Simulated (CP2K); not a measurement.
# SiNH4F (SMILES N[SiH2]F) at AM1

Aim: the vertical singlet–triplet gap of SiNH4F at AM1, from 2 runs. 

The calculation is run with CP2K 2026.2.

4 further runs of the same task are left out: 2 that didn't finish, 2 set aside as unsound or not needed.

### 1 The system as given

The species is SiNH4F (7 atoms), meant as a singlet with charge 0. As SMILES, `N[SiH2]F`. Geometry: relaxed at PBE0-D4/def2-TZVP. This is one conformer, not always the lowest.

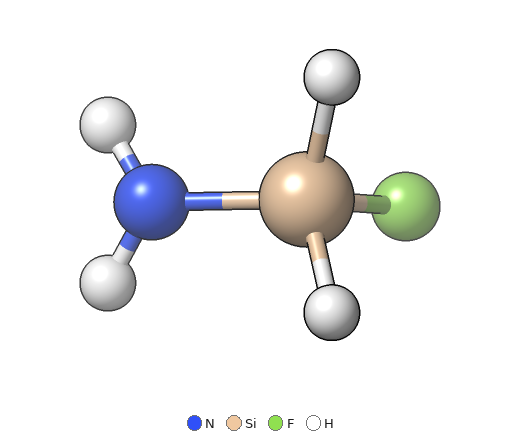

Viewed from a chosen angle; nitrogen blue, silicon light orange, fluorine green, hydrogen white.

### 2 A single-point energy at AM1

File molecule.xyz:

```xyz
7

N     -0.761500     0.339000    -0.625200
Si     0.531100    -0.115700     0.373400
F      0.515100    -1.653900     0.829800
H     -0.786600     0.105100    -1.603600
H     -1.682200     0.513500    -0.258400
H      0.455900     0.676200     1.620700
H      1.789400     0.068000    -0.382300
```

File job.inp:

```
&GLOBAL
  PROJECT job
  RUN_TYPE ENERGY
  PRINT_LEVEL MEDIUM
&END

&FORCE_EVAL
  METHOD QS
  &DFT
    CHARGE 0
    MULTIPLICITY 1
    # Quickstep
    &QS
      METHOD AM1
      EPS_DEFAULT 1.0E-10
      &SE
        &COULOMB
          CUTOFF [angstrom] 50
          RC_RANGE [angstrom] 0
        &END
        &EXCHANGE
          CUTOFF [angstrom] 50
          RC_RANGE [angstrom] 0
        &END
      &END
    &END
    &POISSON
      PERIODIC NONE
      POISSON_SOLVER ANALYTIC
    &END
    # self-consistent field
    &SCF
      SCF_GUESS ATOMIC
      EPS_SCF 1.0E-07
      MAX_SCF 100
      ADDED_MOS 4
      &DIAGONALIZATION
        ALGORITHM STANDARD
      &END
      &MIXING
        METHOD DIRECT_P_MIXING
        ALPHA 0.4
      &END
    &END
    # extra output
    &PRINT
      &MOMENTS
        PERIODIC F
        REFERENCE COM
        MAX_MOMENT 1
      &END
      &MO ON
        ENERGIES T
        OCCUPATION_NUMBERS T
        NDIGITS 6
        &EACH
          QS_SCF 0
        &END
        ADD_LAST NUMERIC
      &END
      &HIRSHFELD OFF
      &END
    &END
  &END
  # structure
  &SUBSYS
    # vacuum box
    &CELL
      ABC [angstrom] 13.5 12.3 13.2
      PERIODIC NONE
    &END
    &TOPOLOGY
      COORD_FILE_NAME molecule.xyz
      COORD_FILE_FORMAT XYZ
      &CENTER_COORDINATES
      &END
    &END
  &END
&END
```

On the command line:

```bash
$ OMP_NUM_THREADS=1 cp2k.psmp -i job.inp -o job.out
```

The program printed (excerpt; [...] marks lines left out):

```text
CP2K| version string:                                       CP2K version 2026.2
[...]
 GLOBAL| Method name                                                        CP2K
[...]
 GLOBAL| Run type                                                         ENERGY
[...]
                             - Atoms:                                          7
[...]
                             - Spherical basis functions:                     16
[...]
 Number of electrons:                                                         20
[...]
     1 P_Mix/Diag. 0.40E+00    0.0     0.80632740       -26.6580111846 -2.67E+01
[...]
    18 DIIS/Diag.  0.25E-07    0.0     0.00000006       -30.6346169963 -7.11E-14
  *** SCF run converged in    18 steps ***
  Core-core repulsion energy [eV]:                            952.51452320173144
  Core Hamiltonian energy [eV]:                             -1385.45629471109601
  Two-electron integral energy [eV]:                         -801.33710174998328
  Electronic energy [eV]:                                   -1786.12484558608730
  Total energy [eV]:                                         -833.61032238435610
  Atomic reference energy [eV]:                               828.74272766139461
  Heat of formation [kcal/mol]:                              -112.24940982865172
[...]
 SE_DIPOLE| Moment [Debye]          0.88702800      -0.85041901       0.84890909
 SE_DIPOLE| Derivative [a.u.]       0.00000000       0.00000000       0.00000000
 ENERGY| Total FORCE_EVAL ( QS ) energy [hartree]            -30.634616996279902
[...]
```

It took 0.26 s on 1 thread of Arm Neoverse V1, shared host.

### 3 The triplet

molecule.xyz is that of step 2.

File run.inp:

```
&GLOBAL
    PROJECT_NAME run
    RUN_TYPE ENERGY
    PRINT_LEVEL MEDIUM
&END

&FORCE_EVAL
    METHOD QUICKSTEP
    &DFT
        MULTIPLICITY 3
        UNRESTRICTED_KOHN_SHAM T
        &QS
            METHOD AM1
            EPS_DEFAULT 1.0E-10
            &SE
                &COULOMB
                    CUTOFF [angstrom] 50
                    RC_RANGE [angstrom] 0
                &END
                &EXCHANGE
                    CUTOFF [angstrom] 50
                    RC_RANGE [angstrom] 0
                &END
            &END
        &END
        &POISSON
            PERIODIC NONE
            POISSON_SOLVER ANALYTIC
        &END
        &SCF
            SCF_GUESS ATOMIC
            EPS_SCF 1.0E-07
            MAX_SCF 40
            &OT
                MINIMIZER CG
                PRECONDITIONER FULL_SINGLE_INVERSE
            &END
            &OUTER_SCF
                EPS_SCF 1.0E-07
                MAX_SCF 10
            &END
        &END
        &PRINT
            &MOMENTS
                PERIODIC F
                REFERENCE COM
                MAX_MOMENT 1
            &END
            &MO_CUBES
                NLUMO 3
                NHOMO -1
                WRITE_CUBE F
            &END
            &HIRSHFELD OFF
            &END
        &END
    &END
    &SUBSYS
        &CELL
            ABC 13.5 12.3 13.2
            PERIODIC NONE
        &END
        &TOPOLOGY
            COORD_FILE_NAME molecule.xyz
            COORD_FILE_FORMAT XYZ
            &CENTER_COORDINATES
            &END
        &END
    &END
&END
```

On the command line:

```bash
$ OMP_NUM_THREADS=1 cp2k.psmp run.inp > run.out
```

The program printed (excerpt; [...] marks lines left out):

```text
CP2K| version string:                                       CP2K version 2026.2
[...]
 GLOBAL| Method name                                                        CP2K
[...]
 GLOBAL| Run type                                                         ENERGY
[...]
                             - Atoms:                                          7
[...]
                             - Spherical basis functions:                     16
[...]
 Number of electrons:                                                         11
[...]
     1 OT CG       0.80E-01    0.0     0.17956510       -27.6795581039 -2.77E+01
[...]
    26 OT CG       0.40E+00    0.0     0.00000008       -30.5093258455 -8.06E-13
  *** SCF run converged in    26 steps ***
  Core-core repulsion energy [eV]:                            952.51452320173144
  Core Hamiltonian energy [eV]:                             -1362.38299371402059
  Two-electron integral energy [eV]:                         -840.66501254799505
  Electronic energy [eV]:                                   -1782.71549998801811
  Total energy [eV]:                                         -830.20097678628656
  Atomic reference energy [eV]:                               828.74272766139461
  Heat of formation [kcal/mol]:                               -33.62802635973795
[...]
 SE_DIPOLE| Moment [Debye]          2.77344188      -2.02184591       2.46042928
 SE_DIPOLE| Derivative [a.u.]       0.00000000       0.00000000       0.00000000
 *** WARNING in qs_scf_post_se.F:140 :: Printing of MO cube files not ***
 *** implemented for Semi-Empirical method.                           ***
 ENERGY| Total FORCE_EVAL ( QS ) energy [hartree]            -30.509325845486480
[...]
```

It took 1.5 s on 1 thread of Arm Neoverse V1, shared host.

### 4 Outcome

At AM1:

| quantity | value |
| --- | --- |
| singlet: total energy | -30.63462 Eh |
| singlet: dipole moment | 1.49 D |
| singlet: HOMO energy | -10.54 eV |
| singlet: LUMO energy | 1.60 eV |
| singlet: HOMO–LUMO gap | 12.14 eV |
| singlet: heat of formation | -112.2 kcal/mol |
| triplet: total energy | -30.50933 Eh |
| triplet: dipole moment | 4.22 D |
| triplet: heat of formation | -33.6 kcal/mol |
| vertical energy of the triplet above the singlet | 3.409 eV |

In words: At this shape the triplet lies 3.41 eV (329 kJ/mol) above the singlet.
